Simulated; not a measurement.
# K2SBr: one candidate of a structure search, part 3 of 3

Aim: relax a trial structure of K2SBr and see where it ends.

DFT PBE, scalar-relativistic, plane waves, PAW.

### 4 The same system, input altered

input.yaml

```yaml
crystal:
  lattice:
    - [4.3605176341, 0.0, 0.0]
    - [-2.180258817, 3.7763190448, 0.0]
    - [0.0, 0.0, 8.5298024079]
  atoms:
    - { symbol: K, position: [0.0, 0.0, 0.7529807732] }
    - { symbol: K, position: [0.0, 0.0, 0.2470192268] }
    - { symbol: S, position: [0.6666666667, 0.3333333333, 0.5] }
    - { symbol: Br, position: [0.3333333333, 0.6666666667, 0.0] }
basis:
  ecutwfc: 420
kpoints:
  mp_grid: { grid: [12, 12, 6], kspacing: 0.3 }
hamiltonian:
  xc: pbe
scf:
  occupations: { method: gaussian, width: 0.1 }
  max_iter: 75
output:
  forces: true
  eigenvalues: true
  stress: true
```

The run is started by

```sh
dft run input.yaml --threads 1 --pin off --max-ram 2048MiB --backend cpu --events-out ev --progress --plain --runs-dir out
```

Log:

```text
Error: invalid value for `kpoints.mp_grid.kspacing`: mutually exclusive with `grid` — set one or the other
```

Run time: 0.06 s. Hardware: 1 thread of Arm Neoverse V2, shared host; peak memory 0.071 GiB.

### 5 Reading the log

The run ended at the input check. Its message: «invalid value for `kpoints.mp_grid.kspacing`: mutually exclusive with `grid` — set one or the other»

In the input, kpoints.mp_grid.kspacing is 0.3. The k-point mesh is ill-defined.

Fix: delete kpoints.mp_grid.kspacing.

### 6 Relaxation repeated from the relaxed cell

input.yaml

```yaml
crystal:
  lattice:
    - [4.3605176341, 0.0, 0.0]
    - [-2.180258817, 3.7763190448, 0.0]
    - [0.0, 0.0, 8.5298024079]
  atoms:
    - { symbol: K, position: [0.0, 0.0, 0.7529807732] }
    - { symbol: K, position: [0.0, 0.0, 0.2470192268] }
    - { symbol: S, position: [0.6666666667, 0.3333333333, 0.5] }
    - { symbol: Br, position: [0.3333333333, 0.6666666667, 0.0] }
basis:
  ecutwfc: 420
kpoints:
  mp_grid: { grid: [12, 12, 6] }
hamiltonian:
  xc: pbe
scf:
  occupations: { method: gaussian, width: 0.1 }
output:
  forces: true
  stress: true
  eigenvalues: true
  write_density: true
  write_potential: true
  elf: true
  volumetric_format: npy
relax:
  adjacent_minimum: "off"
  f_tol: 0.01
  max_steps: 80
  cell: { stress_tol: 0.05 }
```

The run is started by

```sh
dft run input.yaml --threads 1 --pin off --max-ram 2048MiB --backend cpu --events-out ev --progress --plain --runs-dir out
```

Log, shortened:

```text
Warning: RAYON_NUM_THREADS=1 ignored (pool sized by the plan → 1); use --threads N
[...]
[... 5 set-up lines as earlier in the session ...]
[...]
Crystal: 4 atoms, lattice volume = 140.458 Å³
[...]
  cell:  # Å, volume = 140.4577 Å³
    - [4.360517634111191, -2.8867358241196286e-11, 0.0]
    - [-2.180258817030595, 3.7763190448047426, 0.0]
    - [0.0, 0.0, 8.5298024079]
  atoms:
    - { symbol: K, position: [0.0, 0.0, 0.7529807731999999] }
    - { symbol: K, position: [0.0, 0.0, 0.24701922679999996] }
    - { symbol: S, position: [0.6666666666666666, 0.3333333333333333, 0.49999999999999994] }
    - { symbol: Br, position: [0.33333333333333326, 0.6666666666666666, 0.0] }
```

Wall time 49 s (1 thread of Arm Neoverse V2, shared host); peak memory 0.47 GiB.

The steps of the relaxation:

| step | E - E(step 1) (eV/cell) | largest force component (eV/Å) | pressure (GPa) | volume (Å³) |
| --- | --- | --- | --- | --- |
| 1 | 0.0000 | 0.0007 | 0.03 | 140.46 |
| 2 | 0.0000 | 0.0007 | 0.03 | 140.46 |

Step 1 is the start. Step 2 repeats the geometry before it on a plane-wave basis chosen anew for that cell, so its energy need not be comparable with the rows above.

|  | before | after | change |
| --- | --- | --- | --- |
| a (Å) | 4.361 | 4.361 | 0.0 % |
| b (Å) | 4.361 | 4.361 | 0.0 % |
| c (Å) | 8.530 | 8.530 | 0.0 % |
| volume (Å³/atom) | 35.11 | 35.11 | 0.0 % |
| shortest distance (Å) | 3.283 | 3.283 | 0.0 % |
| space group (0.01 Å) | P-6m2 | P-6m2 | same |

The run keeps the 12 symmetry operations of the start, so it could not have lowered the symmetry.

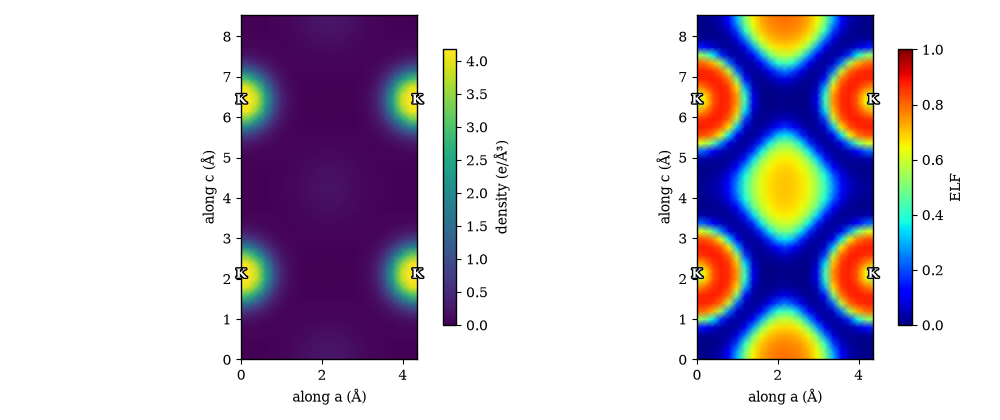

Density (left) and ELF (right) in a lattice plane of the grid's cell (edges 4.36 and 8.53 Å, at 0.000 of the third edge), which holds K. Only atoms in the plane are labelled. Both are smooth fields of the valence electrons: close to the nuclei they are not physical.

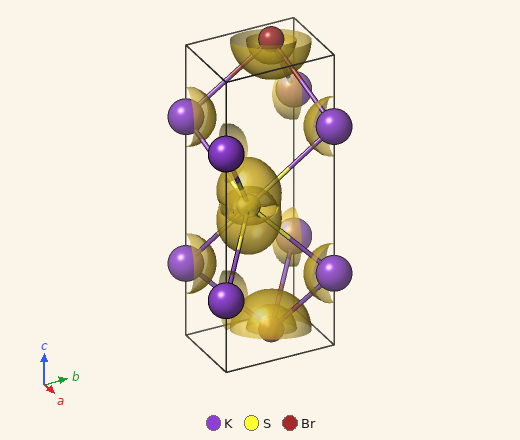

Surface of ELF = 0.83, drawn in one cell.

Outside the cores ELF peaks at 0.93 beside S, off the lines to its neighbours, 0.9 Å from S; 0.89 in the shell around Br, 0.9 Å from Br.

### 7 Changed: mp_grid.grid [15, 15, 8]

Edit input.yaml of step 6 so:

```diff
@@ -13,3 +13,3 @@
 kpoints:
-  mp_grid: { grid: [12, 12, 6] }
+  mp_grid: { grid: [15, 15, 8] }
 hamiltonian:
@@ -20,8 +20,4 @@
   forces: true
+  eigenvalues: true
   stress: true
-  eigenvalues: true
-  write_density: true
-  write_potential: true
-  elf: true
-  volumetric_format: npy
 relax:
```

The run is started by

```sh
dft run input.yaml --threads 1 --pin off --max-ram 2048MiB --backend cpu --events-out ev --progress --plain --runs-dir out
```

Log, shortened:

```text
Warning: RAYON_NUM_THREADS=1 ignored (pool sized by the plan → 1); use --threads N
[...]
[... 5 set-up lines as earlier in the session ...]
[...]
Crystal: 4 atoms, lattice volume = 140.458 Å³
[...]
  cell:  # Å, volume = 140.4577 Å³
    - [4.360517634111191, -2.8867358241196286e-11, 0.0]
    - [-2.180258817030595, 3.7763190448047426, 0.0]
    - [0.0, 0.0, 8.5298024079]
  atoms:
    - { symbol: K, position: [0.0, 0.0, 0.7529807731999999] }
    - { symbol: K, position: [0.0, 0.0, 0.24701922679999996] }
    - { symbol: S, position: [0.6666666666666666, 0.3333333333333333, 0.49999999999999994] }
    - { symbol: Br, position: [0.33333333333333326, 0.6666666666666666, 0.0] }
```

It took 82 s on 1 thread of Arm Neoverse V2, shared host; peak memory 0.59 GiB.

| run | ending | energy change | pressure (GPa) | gap (eV) | force (eV/Å) | cycles | time |
| --- | --- | --- | --- | --- | --- | --- | --- |
| step 6 | converged | 0 | 0.0 | 0.00 | 0.00 | - | 49 s |
| variant | converged | 0.0 meV/atom | 0.0 | 0.00 | 0.00 | - | 82 s |

Changing the k-point mesh leaves the energy as it was (0.0 meV/atom).

### 8 Summary of results

The summary covers parts 1 to 3. Changes of volume or cell count from the first structure of part 1.

```
                              quantity                                                                       value
symmetry at the end (tolerance 0.05 Å)                                                 space group P-6m2 (No. 187)
                     conventional cell  a = 4.361 Å, b = 4.361 Å, c = 8.530 Å, α = 90.00°, β = 90.00°, γ = 120.00°
                                volume                                                               35.11 Å³/atom
              energy over the elements                                                               -1.02 eV/atom
                       gap on the mesh                                                                none (metal)
```

In words: The space group P-6m2 (No. 187) is kept, and the volume per atom shrinks by 10.0 % from the first guess. A negative formation energy is needed for stability but isn't enough; other structures and compounds were not set against it here. No finished test with a distortion of lower symmetry is shown, so the end may be a saddle point. The final runs have no spin polarisation, so no magnetic state was tried and one may lie lower.
